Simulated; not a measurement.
Run report: GaN, geometry relaxation

The run: geometry relaxation of GaN (slab, 6 atoms in the cell). Method and program: DFT, PBE, all-electron LAPW, scalar-relativistic.

It belongs to a series of runs on one base structure; here: atoms relaxed, LAPW.

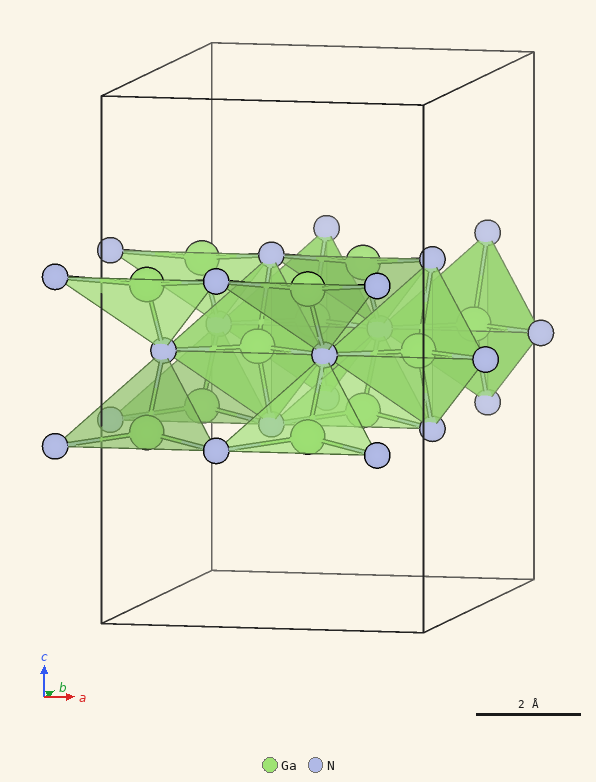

Fig. 1: The starting structure (polyhedral view of the 2 × 2 repeat of the cell, with the vacuum cut short, seen slightly off an axis; polyhedra are completed across the faces of the cell). An atom can appear more than once, as a periodic image.

### The input
```yaml
crystal:
  lattice:
    - [3.2162655419, 0.0, 0.0]
    - [0.0, 4.5484863495, 0.0]
    - [0.0, 0.0, 19.2163]
  atoms:
    - { symbol: Ga, position: [0.25, 0.0920581457, 0.4247539957] }
    - { symbol: "N", position: [0.75, 0.8905171438, 0.413830036] }
    - { symbol: Ga, position: [0.75, 0.6391989283, 0.4999999908] }
    - { symbol: "N", position: [0.25, 0.3956501687, 0.4999999968] }
    - { symbol: Ga, position: [0.25, 0.0920583174, 0.5752459508] }
    - { symbol: "N", position: [0.75, 0.8905172962, 0.5861700298] }
kpoints:
  mp_grid: { grid: [8, 6, 1] }
scf:
  occupations: { method: fermi_dirac, width: 0.02 }
hamiltonian:
  xc: pbe
  pseudopotentials: { kind: all_electron, lapw: { basis_error: 0.001 } }
output:
  forces: true
  stress: true
  eigenvalues: true
relax:
  f_tol: 0.01
  max_steps: 12
efield:
  axis: 3
  amplitude: 0
  dipole_correction: true
```

Run on 2 threads of Intel Xeon (Granite Rapids), 32 GiB of memory available, shared host.

Command:
```bash
dft run input.yaml --threads 2 --pin off --max-ram 4096MiB --backend cpu --events-out ev --progress --plain --runs-dir out
```

### Log
```
The last accepted step is kept in [file] (removed where the run ends without a failure and the disk answers)
LAPW: plane waves up to 11.412 Å⁻¹, error target 1.0e-3 eV per atom; small_component_spin mean_spin; N in spheres of 0.786 Å, 7 of its electrons in bands, Dirac shells []; Ga in spheres of 1.021 Å, 21 of its electrons in bands, Dirac shells [] (how accurate: hamiltonian.pseudopotentials.lapw.basis_error, Limitations)
Engine: dft, x86_64-unknown-linux-gnu
Pseudopotentials: kind: all_electron
Pseudopotential: Ga, LAPW, valence charge 21, lapw/all_electron/scalar/gaussian/Ga, Koelling and Harmon's equation, gaussian nucleus
Pseudopotential: N, LAPW, valence charge 7, lapw/all_electron/scalar/gaussian/N, Koelling and Harmon's equation, gaussian nucleus
Functional definition: PBE
  parameter kappa = 0.804
  parameter beta = 0.06672455060314922
  exchange = pbe_x(kappa = kappa, mu = beta*pi^2/3)
  correlation = pbe_c(beta = beta)
Error: memory limit exceeded: the `scf loop` phase needs 4.26 GiB against the run's memory maximum of 4.00 GiB; largest carriers: full-potential basis 3.40 GiB, unmodelled-tail allowance 0.30 GiB, full-potential band sums 0.18 GiB, wavefunctions 0.12 GiB, density mixer 0.10 GiB; a smaller basis.ecutwfc or, where none is typed, a larger hamiltonian.pseudopotentials.lapw.basis_error lowers the `full-potential` rows, and so do fewer k-points and bands; a spill directory would not be enough: with 20 of 20 wavefunction blocks spilled the largest phase would still need 4.15 GiB
with nothing else changed it takes a maximum of at least 4.26 GiB, with nothing to spare, and 4.69 GiB leaves up to a tenth: --max-ram 4.69GiB where that set the maximum, else more of the term that did, and with no share typed, where 4.69 GiB is over 0.88 of the host's memory or its container's limit, a share of 0.88 or more that holds the maximum too (--max-ram-frac F), where one does; The budget is ten elevenths of this run's memory maximum, which was set by `override`, `--max-ram`. Only more of that lifts it, as far as the next of its terms, where there is one: `probe`, the memory found free on the host or within its container's limit (plus what this process already holds); `hard-limit-fraction`, `--max-ram-frac`'s share of the host's memory or its container's limit, at most the whole. Or run on fewer --threads (every phase holds memory for each worker), or reduce the deck (k-points, bands, cutoff, basis.xc_grid; a resume cannot: its deck is fixed); --dry-run prints the memory plan (there is none under scf.eigensolver.kind: dense, nor of a phonons: deck that is refused for the q-mesh of its integrals; under relax.cell it leaves out what runs after the relaxation; the manual's page Python interface lists what else it leaves out, under The engine at run.memory_plan())
```

### What the run reported

- outcome: refused by the program

### What went wrong

The program refused the input: “memory limit exceeded: the `scf loop` phase needs 4.26 GiB against the run's memory maximum of 4.00 GiB; largest carriers: full-potential basis 3.40 GiB, unmodelled-tail allowance 0.30 GiB, full-potential band sums 0.18 GiB, wavefunctions 0.12 GiB, density mixer 0.10 GiB …”

The run behind this (6 atoms in its input) lasted 0.8 s of wall time on 2 threads of Intel Xeon 6975P-C (Granite Rapids). The machine was shared with other jobs. The program was a development build.
